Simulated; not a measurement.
## Electronic structure of C3H7ClO2Si (SMILES C[Si]1(Cl)OCCO1) in real space

Input

```
crystal:
  periodic: [false, false, false]
  atoms:
    - {symbol: C, position_ang: [-2.513409, 0.880064, -1.798858]}
    - {symbol: C, position_ang: [1.072185, 1.047222, 0.050010]}
    - {symbol: C, position_ang: [0.053647, 0.794222, 1.171912]}
    - {symbol: Cl, position_ang: [-1.257952, 3.741253, -1.185742]}
    - {symbol: O, position_ang: [0.346864, 1.101147, -1.166183]}
    - {symbol: O, position_ang: [-1.157719, 1.428575, 0.800516]}
    - {symbol: Si, position_ang: [-1.173060, 1.707574, -0.843919]}
    - {symbol: H, position_ang: [-3.496412, 1.272782, -1.499894]}
    - {symbol: H, position_ang: [-2.491461, -0.205016, -1.621186]}
    - {symbol: H, position_ang: [-2.382713, 1.067507, -2.875051]}
    - {symbol: H, position_ang: [1.824682, 0.245961, -0.007359]}
    - {symbol: H, position_ang: [1.601679, 2.004120, 0.212511]}
    - {symbol: H, position_ang: [-0.125038, -0.288891, 1.301000]}
    - {symbol: H, position_ang: [0.404494, 1.198251, 2.134571]}
basis:
  gaussian: {orbitals: def2-SVPD}
hamiltonian: {xc: pbe0}
output: {forces: true, orbitals: {seedname: orbitals}}
```

Launched as:

```sh
dft run input.yaml --threads 4 --pin off --max-ram 7830MiB --events-out events.jsonl --progress --plain --runs-dir runs
```

Geometry: PBE0-D3(BJ)/def2-SVP.

These are results of isolated molecule in a Gaussian basis; Kohn-Sham density functional theory, functional PBE0, not measurements.

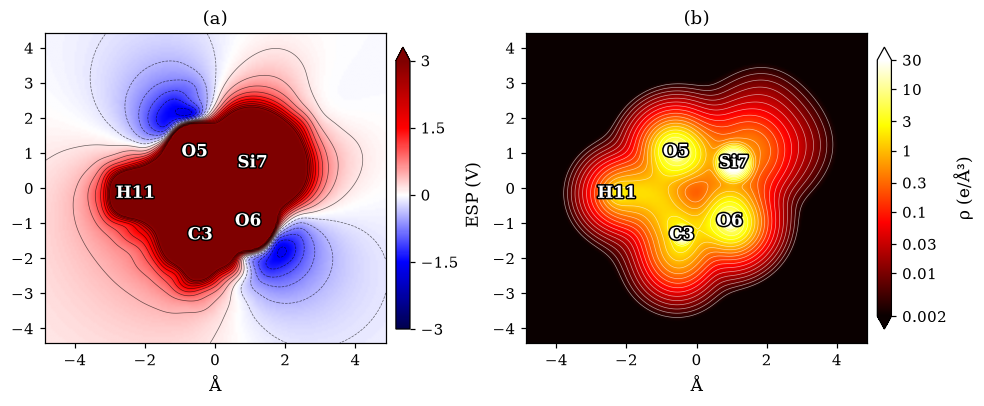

Figure 1. (a) electrostatic potential; (b) electron density on the plane of atoms O5, Si7 and O6.

Question: Describe what can be read from this map.

Answer: The section cuts through C, O, Si and H sites. C–O (1.42 Å): the density is about 2 e/Å³ at the midpoint, with its minimum of 1.7 e/Å³ about 0.5 Å from C. Si–O (1.67 Å): ρ is about 1.1 e/Å³ halfway. In this plane, outside the dense part of the molecule, the potential is most negative (−1.7 V) near O5.

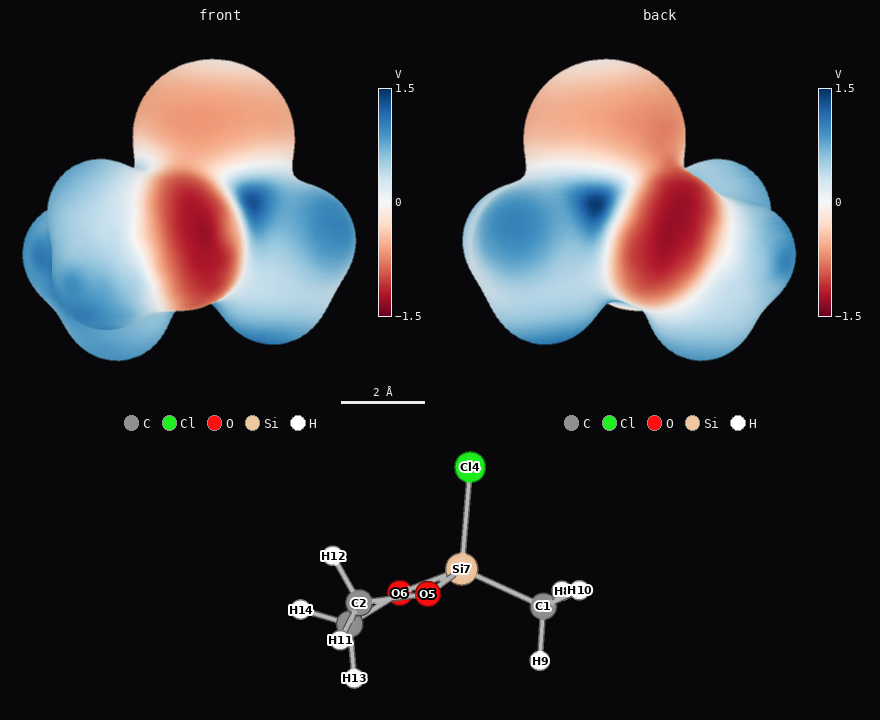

Figure 2. The molecular electrostatic potential painted on the density surface at 0.002 e/bohr³, seen from the front and from behind; the colour scale runs from red (negative) to blue (positive). The bare structure is drawn below in the same view.

Question: Which sites attract a positive test charge, and which a negative one?

Answer: A positive charge is drawn to the negative regions and a negative charge to the positive ones. The most negative region (about −1.3 V) lies over O5 and O6, the most positive (about +1.2 V) over Si7.

Question: What dipole moment does the calculation give?

Answer: Its dipole moment is 2.08 D.

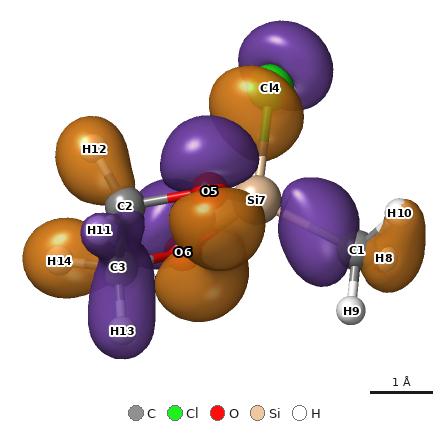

Figure 3. The HOMO−1 at ±0.1 Å⁻³ᐟ² (orange and purple are the two phases), seen at a tilt.

Question: What is the character of this orbital?

Answer: It lies mainly on O5 (about 25 %), O6 (about 25 %), Cl4 (about 10 %), Si7 (about 10 %), C1 (about 10 %) and C3 (about 5 %). Its energy is −8.77 eV.

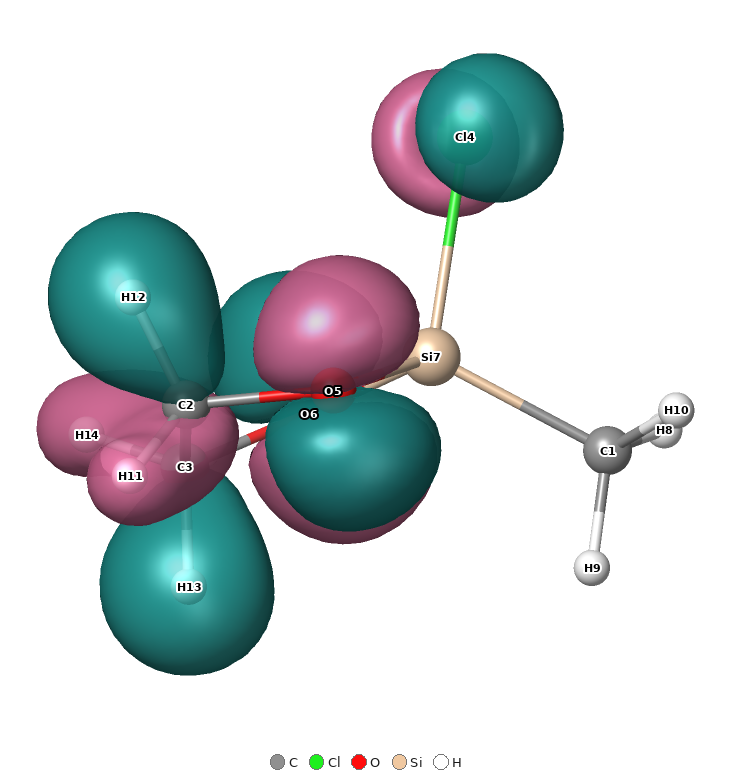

Figure 4. The HOMO at ±0.1 Å⁻³ᐟ² (teal and pink are the two phases), seen at a tilt.

Question: What is the character of this orbital?

Answer: It lies mainly on O6 (about 30 %), O5 (about 25 %), C3 (about 10 %), C2 (about 10 %), Cl4 (about 10 %) and H13 (about 5 %). Its energy is −8.15 eV.

Time and hardware: the run behind this (14 atoms in its input) took 5.7 s on 4 threads of Arm Neoverse V2. The host was shared, so the time is rough. The program was a development build.
